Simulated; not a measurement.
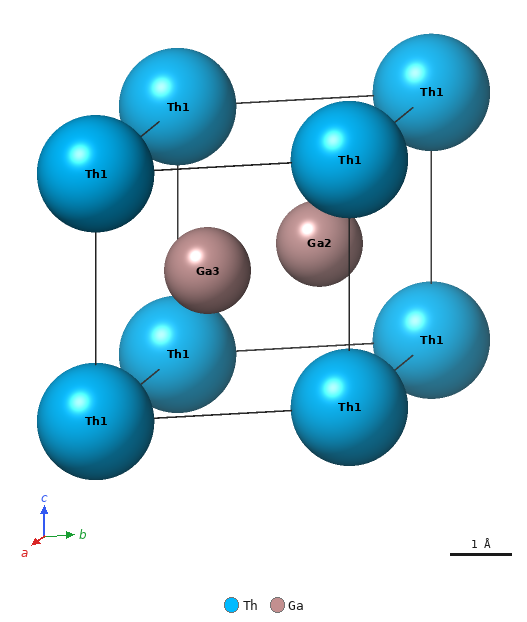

**Figure 1.** The structure as given in the input (spheres-only view of the cell of the calculation, seen slightly off an axis; atoms are numbered from 1 in the order of the input).

Geometry relaxation, with input and output: ThGa₂

The run: geometry relaxation of ThGa₂ (3 atoms in the cell). Method and program: DFT r2SCAN, scalar-relativistic, plane waves, PAW, no spin polarisation.

Figures and captions count atoms from 1; the log counts them from 0 in places.

### Input file
```yaml
crystal:
  lattice:
    - [4.271433747, 0.0, 0.0]
    - [-2.1357168735, 3.6991701355, 0.0]
    - [0.0, 0.0, 4.2470368746]
  atoms:
    - { symbol: Th, position: [0.0, 0.0, 0.0] }
    - { symbol: Ga, position: [0.3333333333, 0.6666666667, 0.5] }
    - { symbol: Ga, position: [0.6666666667, 0.3333333333, 0.5] }
basis:
  ecutwfc: 500
  ecutrho_ratio: 4
kpoints:
  mp_grid: { grid: [10, 10, 8] }
hamiltonian:
  xc: r2scan
scf:
  occupations: { method: gaussian, width: 0.05 }
output:
  forces: true
  stress: true
  eigenvalues: true
relax:
  f_tol: 0.02
  max_steps: 40
  cell: { stress_tol: 0.2, fix: [volume] }
```

Run as:
```bash
dft run input.yaml --threads 4 --pin off --max-ram 8192MiB --backend cpu --events-out ev --progress --plain --runs-dir out
```

### What the program printed
```
Engine: dft, aarch64-unknown-linux-gnu
Pseudopotentials: kind: paw
Pseudopotential: Th, paw, valence charge 12, recommended cutoff 500 eV (meta_gga), Th.paw
Pseudopotential: Ga, paw, valence charge 13, recommended cutoff 500 eV (meta_gga), Ga.paw
Functional definition: r2SCAN
  parameter k0 = 0.174
  parameter k1 = 0.065
  parameter a1 = 4.9479
  exchange = r2scan_x(k0 = k0, k1 = k1, a1 = a1)
  correlation = r2scan_c
Crystal: 3 atoms, lattice volume = 67.106 Å³
Basis set: ecut = 500 eV, 1677 PW (Γ), exchange–correlation on 128×128×128 points (64 copies of the dense FFT grid, shifted against one another)
Bands: 23, of which v1, the nominal top of the filled ones, is band 19 counted from 1 (18 counted from 0)
Symmetry: 24 space group operations
Space group: P6/mmm (ITA 191), of the structure as read, at distance tolerance 4.1e-5 Å
k-points: 70 of 800
Non-local potential: Th, projectors of the file, l = 0: 3, l = 1: 2, l = 2: 2, l = 3: 3
Non-local potential: Ga, projectors of the file, l = 0: 2, l = 1: 2, l = 2: 3, l = 3: 1
PAW form: soft (Blöchl's): semilocal exchange-correlation on the pseudo side does not see the compensation charge
PAW frozen core: Th, regenerated for the run's functional (the file was generated under x = pbe(κ = 0.804, μ = 0.2195149727645171), c = pbe(β = 0.06672455060314922))
PAW frozen core: Ga, regenerated for the run's functional (the file was generated under x = pbe(κ = 0.804, μ = 0.2195149727645171), c = pbe(β = 0.06672455060314922))
PAW one-centre angular grid: Th, 974 points (default); XC on 160 Gauss nodes
PAW one-centre angular grid: Ga, 590 points (default); XC on 160 Gauss nodes
Initial density: superposition of atomic densities (neutral atoms: chi_scale 0, normalization atom), corrected by the library's trained network
Initial wavefunctions: pseudopotential atomic-orbital guess
Functional: x = r2scan, c = r2scan; τ floored in thin density (d = 2e-4 eV/Å³)
SCF iter   1: F=—  HF=-20827.263596 eV  |F-HF|=—  |Δ(HF+E_count)|=         —  Δρ=9.71e-3  dr2=9.26e-2  dr2_τ=1.09e-2  ethr=1.77e-3  ⟨swp⟩=5.4  Hψ=6768  notcnv=0
preconditioner: auto → Kerker (q_TF=auto, 2.482 Å⁻¹)  [metal: Δε(μ)=0.019 eV  Ē_g=14.488 eV  σ=0.050 eV  W_gap=0.21  n_scr=20 (ndim 8)  ℏωp=27.2 eV  f_vac=0.000  D(μ)=1.15/eV (n_scr^D=8)]
SCF iter   2: F=—  HF=-20827.293769 eV  |F-HF|=—  |Δ(HF+E_count)|=   3.02e-2  Δρ=3.90e-3  dr2=2.48e-2  dr2_τ=6.87e-4  ethr=2.44e-4  ⟨swp⟩=2.7  Hψ=3797  notcnv=0
SCF iter   3: F=—  HF=-20827.288166 eV  |F-HF|=—  |Δ(HF+E_count)|=   5.60e-3  Δρ=2.49e-3  dr2=8.29e-3  dr2_τ=1.42e-4  ethr=6.54e-5  ⟨swp⟩=3.2  Hψ=3227  notcnv=0
SCF iter   4: F=—  HF=-20827.286211 eV  |F-HF|=—  |Δ(HF+E_count)|=   1.95e-3  Δρ=6.32e-4  dr2=3.85e-4  dr2_τ=9.37e-6  ethr=2.18e-5  ⟨swp⟩=2.2  Hψ=3171  notcnv=0
SCF iter   5: F=—  HF=-20827.286322 eV  |F-HF|=—  |Δ(HF+E_count)|=   1.11e-4  Δρ=2.33e-4  dr2=6.86e-5  dr2_τ=4.33e-7  ethr=1.01e-6  ⟨swp⟩=2.0  Hψ=2947  notcnv=0
SCF iter   6: F=—  HF=-20827.286336 eV  |F-HF|=—  |Δ(HF+E_count)|=   1.37e-5  Δρ=4.86e-5  dr2=4.04e-6  dr2_τ=1.30e-7  ethr=1.80e-7  ⟨swp⟩=2.0  Hψ=2874  notcnv=0
SCF iter   7: F=—  HF=-20827.286337 eV  |F-HF|=—  |Δ(HF+E_count)|=   1.77e-6  Δρ=2.33e-5  dr2=8.62e-7  dr2_τ=7.15e-9  ethr=1.06e-8  ⟨swp⟩=2.0  Hψ=2617  notcnv=0
SCF iter   8: F=-20827.286338 eV  HF=-20827.286338 eV  |F-HF|=1.04e-8  |Δ(HF+E_count)|=   1.79e-7  Δρ=7.30e-6  dr2=4.77e-8  dr2_τ=9.04e-10  ethr=2.63e-10  ⟨swp⟩=4.2  Hψ=8109  notcnv=0
the search or the solves at the SCF's close seem to have found levels that the self-consistency loop had missed (the run counts 3). By its estimate they hold under 1e-12 electrons; where the run keeps them, the occupations were computed again with them
SCF 1 converged in 8 iterations: F = -20827.286338 eV  dr2 = 4.77e-8
  greatest PAW one-centre occupation: 0.993 electrons in one spin orbital (limit 2), on the Ga atom at site 2 (counted from 0), in its partial waves of l = 2
relax step   1: F+E_penalty+E_count = -20827.28633759 eV  Δ(F+E_penalty+E_count) = +0.000e0 eV  max|allowed force component| = 7.710e-17 eV/Å  Δτ_max = 0.0000 Å  P = -0.974 GPa  Ω = 67.106 Å³  fix = [volume]  reactions: volume -0.974 GPa  (8 SCF iters, dr2 threshold 1.00e-7 eV, accepted)
Basis set: ecut = 500 eV, 1689 PW (Γ), exchange–correlation on 128×128×128 points (64 copies of the dense FFT grid, shifted against one another)
Initial density: handed on by an earlier stage of this run
Initial wavefunctions: those handed on with the density
iter 1 solved again at ethr=2.90e-6 eV; its pass at ethr=3.10e-3 eV (dr2=1.10e-3 eV) is discarded
SCF iter   1: F=—  HF=-20827.288291 eV  |F-HF|=—  |Δ(HF+E_count)|=         —  Δρ=9.83e-4  dr2=1.13e-3  dr2_τ=8.14e-4  ethr=2.90e-6  ⟨swp⟩=2.1  Hψ=10628  notcnv=0
preconditioner: auto → Kerker (q_TF=auto, 2.482 Å⁻¹)  [metal: Δε(μ)=0.025 eV  Ē_g=14.124 eV  σ=0.050 eV  W_gap=0.26  n_scr=20 (ndim 8)  ℏωp=27.2 eV  f_vac=0.000  D(μ)=1.29/eV (n_scr^D=8)]
SCF iter   2: F=—  HF=-20827.290930 eV  |F-HF|=—  |Δ(HF+E_count)|=   2.64e-3  Δρ=5.35e-4  dr2=3.27e-4  dr2_τ=4.37e-6  ethr=2.90e-6  ⟨swp⟩=2.0  Hψ=2944  notcnv=0
SCF iter   3: F=—  HF=-20827.290904 eV  |F-HF|=—  |Δ(HF+E_count)|=   2.59e-5  Δρ=1.87e-4  dr2=4.91e-5  dr2_τ=3.06e-7  ethr=8.62e-7  ⟨swp⟩=2.0  Hψ=1828  notcnv=0
SCF iter   4: F=—  HF=-20827.290907 eV  |F-HF|=—  |Δ(HF+E_count)|=   2.49e-6  Δρ=8.52e-5  dr2=6.88e-6  dr2_τ=9.27e-8  ethr=1.29e-7  ⟨swp⟩=3.0  Hψ=2960  notcnv=0
SCF iter   5: F=—  HF=-20827.290908 eV  |F-HF|=—  |Δ(HF+E_count)|=   1.39e-6  Δρ=6.11e-5  dr2=3.45e-6  dr2_τ=3.62e-8  ethr=1.81e-8  ⟨swp⟩=2.0  Hψ=2376  notcnv=0
SCF iter   6: F=—  HF=-20827.290909 eV  |F-HF|=—  |Δ(HF+E_count)|=   7.14e-7  Δρ=2.43e-5  dr2=7.41e-7  dr2_τ=3.96e-9  ethr=9.08e-9  ⟨swp⟩=2.0  Hψ=2656  notcnv=0
SCF iter   7: F=-20827.290909 eV  HF=-20827.290909 eV  |F-HF|=1.02e-8  |Δ(HF+E_count)|=   3.77e-7  Δρ=5.52e-6  dr2=4.33e-8  dr2_τ=2.21e-10  ethr=7.89e-10  ⟨swp⟩=6.3  Hψ=7344  notcnv=0
SCF 2 converged in 7 iterations: F = -20827.290909 eV  dr2 = 4.33e-8
relax step   2: F+E_penalty+E_count = -20827.29090905 eV  Δ(F+E_penalty+E_count) = -4.571e-3 eV  max|allowed force component| = 1.264e-16 eV/Å  Δτ_max = 0.0000 Å  P = -0.818 GPa  Ω = 67.106 Å³  energy of the carried Pulay correction = -2.148e-8 eV  fix = [volume]  reactions: volume -0.818 GPa  (7 SCF iters, dr2 threshold 3.00e-7 eV, accepted)
Initial wavefunctions: pseudopotential atomic-orbital guess (no wavefunctions were taken with the density)
iter 1 solved again at ethr=3.60e-8 eV; its pass at ethr=3.10e-3 eV (dr2=1.37e-5 eV) is discarded
SCF iter   1: F=—  HF=-20827.290877 eV  |F-HF|=—  |Δ(HF+E_count)|=         —  Δρ=6.89e-5  dr2=1.15e-7  dr2_τ=1.55e-7  ethr=3.60e-8  ⟨swp⟩=3.9  Hψ=11635  notcnv=0
preconditioner: auto → Kerker (q_TF=auto, 2.482 Å⁻¹)  [metal: Δε(μ)=0.029 eV  Ē_g=14.110 eV  σ=0.050 eV  W_gap=0.30  n_scr=20 (ndim 8)  ℏωp=27.2 eV  f_vac=0.000  D(μ)=1.28/eV (n_scr^D=8)]
SCF iter   2: F=—  HF=-20827.290909 eV  |F-HF|=—  |Δ(HF+E_count)|=   3.13e-5  Δρ=3.51e-5  dr2=4.25e-8  dr2_τ=1.42e-7  ethr=3.03e-10  ⟨swp⟩=2.0  Hψ=2941  notcnv=0
SCF iter   3: F=—  HF=-20827.290921 eV  |F-HF|=—  |Δ(HF+E_count)|=   1.22e-5  Δρ=2.19e-6  dr2=6.38e-9  dr2_τ=1.13e-10  ethr=1.12e-10  ⟨swp⟩=2.0  Hψ=2875  notcnv=0
SCF iter   4: F=—  HF=-20827.290921 eV  |F-HF|=—  |Δ(HF+E_count)|=   2.14e-8  Δρ=2.15e-6  dr2=2.51e-9  dr2_τ=3.16e-10  ethr=1.68e-11  ⟨swp⟩=2.0  Hψ=2803  notcnv=0
SCF iter   5: F=-20827.290921 eV  HF=-20827.290921 eV  |F-HF|=5.17e-10  |Δ(HF+E_count)|=   2.72e-8  Δρ=5.77e-7  dr2=2.08e-10  dr2_τ=2.40e-11  ethr=1.26e-12  ⟨swp⟩=3.2  Hψ=7491  notcnv=0
SCF 3 converged in 5 iterations: F = -20827.290921 eV  dr2 = 2.08e-10
relax step   3: F+E_penalty+E_count = -20827.29092089 eV  Δ(F+E_penalty+E_count) = -1.184e-5 eV  max|allowed force component| = 8.635e-17 eV/Å  Δτ_max = 0.0000 Å  P = -0.817 GPa  Ω = 67.106 Å³  fix = [volume]  reactions: volume -0.817 GPa  stress off target by 1.37e-1 GPa on what of the cell is left free  SCF on the basis re-selected at this cell (its energy is not comparable with the rows above)  (5 SCF iters)
```

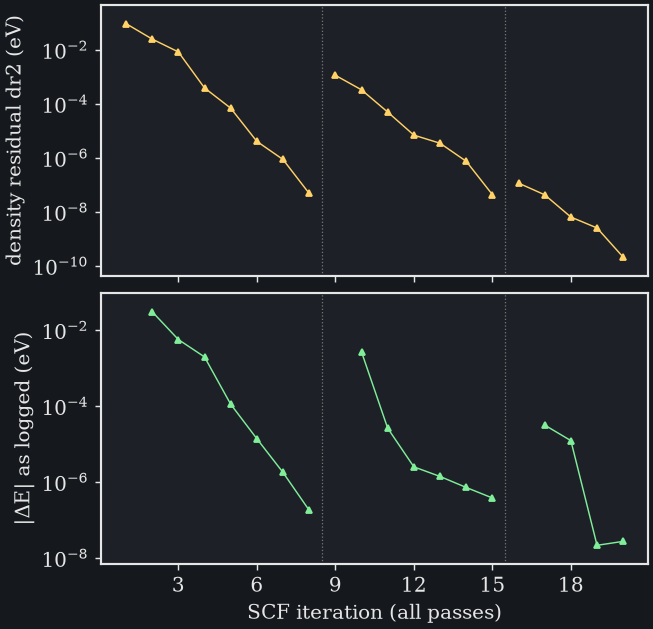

**Figure 2.** Convergence of the self-consistent field: density residual dr2 and size of the energy change against the SCF iteration. The dotted lines part the SCF passes of the relaxation: geometry steps, rejected trials and re-solves on a re-selected basis. The passes take 8, 7 and 5 iterations.

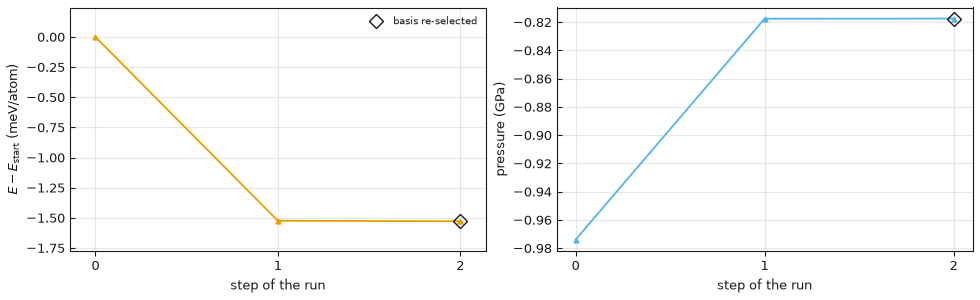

**Figure 3.** Progress of the relaxation, step by step (the first geometry is step 0 here and step 1 in the log).

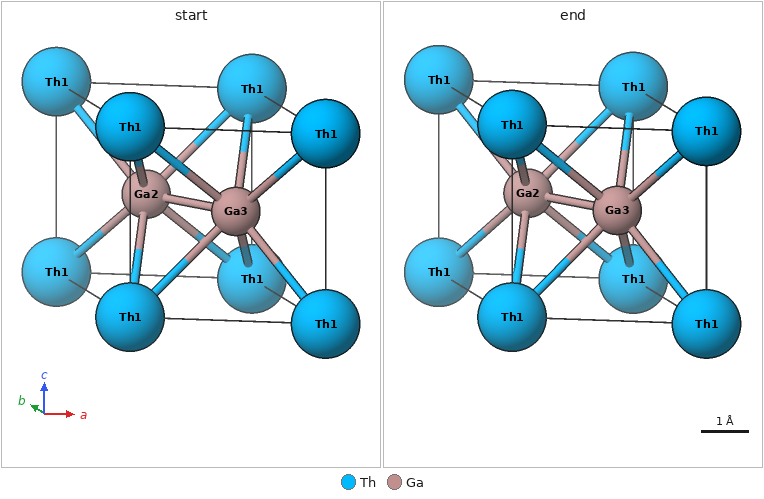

**Figure 4.** Before (left) and after (right) the relaxation, at one scale (ball-and-stick view of the cell of the calculation, seen slightly off an axis). The atoms keep their places relative to the cell (all moves are under 0.005 Å). The drawn cell changes at constant volume: a = b 4.271 → 4.247 Å (−0.6 %), c 4.247 → 4.297 Å (+1.2 %). Distances before and after: Ga2–Ga3 2.466 → 2.452 Å, Th1–Ga2 3.254 → 3.260 Å. The space group stays P6/mmm (No. 191). Over 1 geometry step the energy falls by 1.5 meV per atom. All forces vanish by symmetry, so only the cell relaxes. Pressure: −0.97 GPa at the start and −0.82 GPa at the end. A last SCF at the same geometry on a re-selected plane-wave basis shifts the energy by next to nothing (0.0 meV per atom). (Atoms are counted from 1 in the order of the input.)

```
basis re-selected at this cell: Δ(F+E_penalty+E_count) = -1.184e-5 eV, ΔP = +0.000 GPa vs the last step (what re-selecting the basis moved, of the pressure what is left beyond the Pulay correction that the steps carried, after the strain that the cell walked since its last selection, with what the two solves' SCF thresholds leave and, on support functions, any second-order correction that the steps lacked; it is no measure of the basis error at this ecutwfc). This SCF's stress stands 1.37e-1 GPa from its target on what of the cell is left free (relax.cell.stress_tol is 2.00e-1 GPa) and its largest allowed force component is 8.64e-17 eV/Å (relax.f_tol is 2.00e-2 eV/Å): within both
SCF converged after 5 iterations
Free energy (F): -20827.290921 eV
Harris-Foulkes:  -20827.290921 eV  (|F-HF|=5.17e-10)
Internal energy: -20827.289323 eV  (E = F + TS)
E sigma→0 (E₀):  -20827.290122 eV
Entropy (-TS):   -0.001598 eV (-0.533 meV/atom)
Fermi energy:    13.175202 eV
--- Per-component energies (eV) ---
  E_band       = -39.256099
  E_kinetic    = 454.667284
  E_local      = -4261.093753  (includes V_loc(G=0)·N_el)
  E_nonlocal   = 1002.772068
  E_hartree    = 1973.187049
  E_xc         = -499.390369
  E_vxc        = -317.318179  (∫ρ·V_xc dr)
  E_paw        = -16075.905557  (= ΣΔE_a)
  E_vpaw       = -881.135723  (= ΣTr[D̂ρ^β])
  E_aug_tail   = -0.000092  (compensation charges beyond the density's cutoff)
  E_vtau       = 16.477710  (kinetic-family band-sum trace: ∫τ·v_τ [+ j·A + Jᵃ·Aᵃ] dr)
  E_ewald      = -3420.367612
  E_core_change = -1.158340  (= ΣΔE_core)
  E_smearing   = -0.001598  (= −TS)
  E_closure    = -0.000000  (closes the sum)
  Σ components = -20827.290921   (vs F -20827.290921, Δ=0.00e0)
--- Forces (eV/Å), atoms counted from 1 ---
  atom   1  Th     0.00000000    -0.00000000     0.00000000
  atom   2  Ga     0.00000000    -0.00000000    -0.00000000
  atom   3  Ga     0.00000000     0.00000000     0.00000000
  max |Σ_I F_I| component: 1.85e-17 eV/Å
--- Stress (GPa, compression-positive) ---
       -0.885814      -0.000000       0.000000
        0.000000      -0.885814      -0.000000
        0.000000      -0.000000      -0.680575
  P = ⅓ Tr σ = -0.8174 GPa (-8.174 kbar)
--- Band table (eV; the first three rows and the last of 70) ---
  k-point 0: bands = ["-27.9969", "-5.4951", "-5.2663", "-5.2663", "-2.3550", "-2.2905", "-2.2905", "-2.2413", "-2.2413", "-2.0864", "-2.0864", "-1.9736", "-1.9736", "-1.9135", "2.6062", "11.4903", "11.4903", "11.8028", "12.3092", "12.7655", "14.4766", "14.4766", "15.0534"]
  k-point 1: bands = ["-27.9956", "-5.5650", "-5.2612", "-5.2612", "-2.3494", "-2.2904", "-2.2904", "-2.2427", "-2.2427", "-2.0936", "-2.0936", "-1.9671", "-1.9671", "-1.9114", "2.8089", "10.9877", "11.5888", "11.5888", "12.8180", "12.8655", "14.2941", "14.2941", "14.9887"]
  k-point 2: bands = ["-27.9923", "-5.7258", "-5.2487", "-5.2487", "-2.3369", "-2.2902", "-2.2902", "-2.2459", "-2.2459", "-2.1088", "-2.1088", "-1.9536", "-1.9536", "-1.9063", "3.3424", "9.7415", "11.8647", "11.8647", "13.1583", "13.5362", "13.8423", "13.8423", "14.7723"]
  k-point 69: bands = ["-27.9674", "-5.7490", "-5.5904", "-5.5104", "-2.5367", "-2.3614", "-2.3299", "-2.2956", "-2.0892", "-2.0587", "-1.9512", "-1.9446", "-1.9235", "-1.7699", "5.3598", "6.1283", "10.6340", "11.6060", "11.6636", "14.6332", "14.8244", "14.9136", "15.1376"]
--- Relaxed structure (2 steps of the walk, 2 accepted, 1 SCFs on fresh bases) ---
  F+E_penalty+E_count = -20827.29092089 eV   max|allowed force component| = 8.635e-17 eV/Å   (the final SCF, on the basis selected at the relaxed cell)
  cell:  # Å, volume = 67.1064 Å³
    - [4.246697123567808, -1.079671284001605e-33, 1.8556850193777588e-34]
    - [-2.123348561783904, 3.6777475911880244, -3.4345328488765864e-35]
    - [1.8450860230381738e-34, 6.709403720138813e-35, 4.296658179623381]
  atoms:
    - { symbol: Th, position: [5.076964339400894e-35, -8.677306322971822e-36, 3.023174354658939e-35] }
    - { symbol: Ga, position: [0.3333333333333333, 0.6666666666666666, 0.5] }
    - { symbol: Ga, position: [0.6666666666666666, 0.3333333333333333, 0.5] }
```

### Trajectory as extended XYZ (Å, eV, eV/Å), 3 frames, from step=1 to step=3
```
3
Lattice="4.2714 0.0000 0.0000 -2.1357 3.6992 0.0000 0.0000 0.0000 4.2470" Properties=species:S:1:pos:R:3:forces:R:3 step=1 energy=-20827.28634 pressure_GPa=-0.97
Th    0.0000    0.0000    0.0000    0.0000   0.0000   0.0000
Ga    0.0000    2.4661    2.1235    0.0000   0.0000   0.0000
Ga    2.1357    1.2331    2.1235    0.0000   0.0000   0.0000
3
Lattice="4.2467 0.0000 0.0000 -2.1233 3.6777 0.0000 0.0000 0.0000 4.2967" Properties=species:S:1:pos:R:3:forces:R:3 step=2 energy=-20827.29091 pressure_GPa=-0.82
Th    0.0000    0.0000    0.0000    0.0000   0.0000   0.0000
Ga    0.0000    2.4518    2.1483    0.0000   0.0000   0.0000
Ga    2.1233    1.2259    2.1483    0.0000   0.0000   0.0000
3
Lattice="4.2467 0.0000 0.0000 -2.1233 3.6777 0.0000 0.0000 0.0000 4.2967" Properties=species:S:1:pos:R:3:forces:R:3 step=3 energy=-20827.29092 pressure_GPa=-0.82
Th    0.0000    0.0000    0.0000    0.0000   0.0000   0.0000
Ga    0.0000    2.4518    2.1483    0.0000   0.0000   0.0000
Ga    2.1233    1.2259    2.1483    0.0000   0.0000   0.0000
```

### Summary

| quantity | value |
| --- | --- |
| outcome | converged |
| space group (tolerance 0.01 Å) | P6/mmm (191) |
| electrons treated | 38 |
| free energy | −20827.2909 eV |
| Fermi energy | 13.175 eV |
| gap on the k-point mesh | none (metallic) |
| pressure | −0.82 GPa |
| final volume | 67.11 Å³ |
| largest force (length of the vector) at the end | under 0.001 eV/Å |
| final cell | a = 4.247 Å, b = 4.247 Å, c = 4.297 Å, α = 90.00°, β = 90.00°, γ = 120.00° |
| hardware | 4 threads of Arm Neoverse V1, 24 GiB of memory available, shared host |
| wall time | 15 s (CPU time 57 s) |
| peak memory | 0.62 GiB |

Spin–orbit coupling is left out, which matters for Th.
